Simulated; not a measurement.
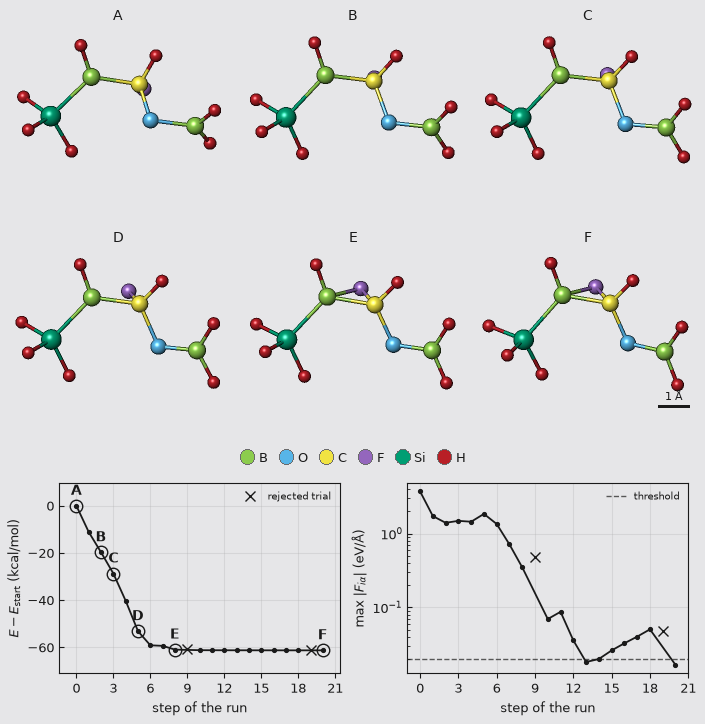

Frames of a relaxation of CH$_{7}$B$_{2}$FOSi, marked on the history of the run. A ball-and-stick model, seen from a free direction.

The run was meant to prepare an end point of a later path (hydrogen shift) calculation, from a guessed geometry; whether the relaxed structure still is that end point isn't judged here.

Theory: RKS PBE-D4/STO-3G.

Input file:
```yaml
crystal:
  periodic: [false, false, false]
  atoms:
    - { symbol: B, position_ang: [-1.9352, -1.7068, 0.4755] }
    - { symbol: O, position_ang: [-1.0261, -0.7849, -0.2239] }
    - { symbol: C, position_ang: [-0.5643, 0.1718, 0.68] }
    - { symbol: F, position_ang: [0.3488, -0.4247, 1.6433] }
    - { symbol: B, position_ang: [0.3453, 1.2288, -0.1152] }
    - { symbol: Si, position_ang: [1.9227, 0.7018, -1.0883] }
    - { symbol: H, position_ang: [-1.5844, -2.6563, 0.9814] }
    - { symbol: H, position_ang: [-3.0941, -1.3697, 0.4696] }
    - { symbol: H, position_ang: [-1.3513, 0.7493, 1.2371] }
    - { symbol: H, position_ang: [0.04, 2.3785, -0.0598] }
    - { symbol: H, position_ang: [1.7456, 1.0347, -2.4845] }
    - { symbol: H, position_ang: [2.1196, -0.7599, -0.9392] }
    - { symbol: H, position_ang: [3.0539, 1.4026, -0.5613] }
basis:
  gaussian: { orbitals: STO-3G }
hamiltonian:
  xc: pbe
  dispersion: d4
relax:
  f_tol: 0.02
  max_steps: 50
output:
  orbitals: {}
```

Run as
```bash
dft run input.yaml --threads 1 --pin off --max-ram 2048MiB --backend cpu --events-out ev --progress --plain --runs-dir out
```

Question: Describe the path.

Answer: The largest move after the best rigid fit is that of F4, 1.01 Å. By element the largest moves are F 1.01 Å, H 0.92 Å, O 0.76 Å, B 0.26 Å, C 0.21 Å, Si 0.11 Å. Near-neighbour distances that change, for instance: F4–B5 2.414 → 1.611 Å, B1–O2 1.472 → 1.372 Å, C3–F4 1.455 → 1.535 Å, O2–C3 1.395 → 1.451 Å. Bond angles that change, for instance: F4–C3–B5 104.0° → 62.1°, B5–C3–H9 107.7° → 125.5°, O2–C3–B5 108.6° → 121.3°. Among other motions, torsion angles change about B1–O2 by about 90°. After 18 accepted moves (20 points after the start) the energy has fallen by 61.2 kcal/mol. Largest force component: 3.7 eV/Å at the start, 0.017 eV/Å at the end. The line search rejected the trial steps at points 9, 19 of the run, counted from 0. The forces were under the threshold at step 13 (counted from 0), but the run went on from there. From step 0 to 2: F4 moves most (0.38 Å), energy −19.7 kcal/mol. From step 2 to 3: H7 moves most (0.20 Å), energy −9.00 kcal/mol. From step 3 to 5: F4 moves most (0.38 Å), energy −24.4 kcal/mol. From step 5 to 8: F4 moves most (0.15 Å), energy −7.78 kcal/mol. From step 8 to 20: H11 moves most (0.26 Å), energy −0.31 kcal/mol.

Limits of the set-up: STO-3G is a minimal basis, so the numbers are rough.

Time and hardware: the PBE-D4/STO-3G relaxation behind this (13 atoms in its input) took 93 s of wall time on one thread of Intel Xeon Platinum 8259CL (Skylake/Cascade Lake). The host was shared, and the program was a development build.
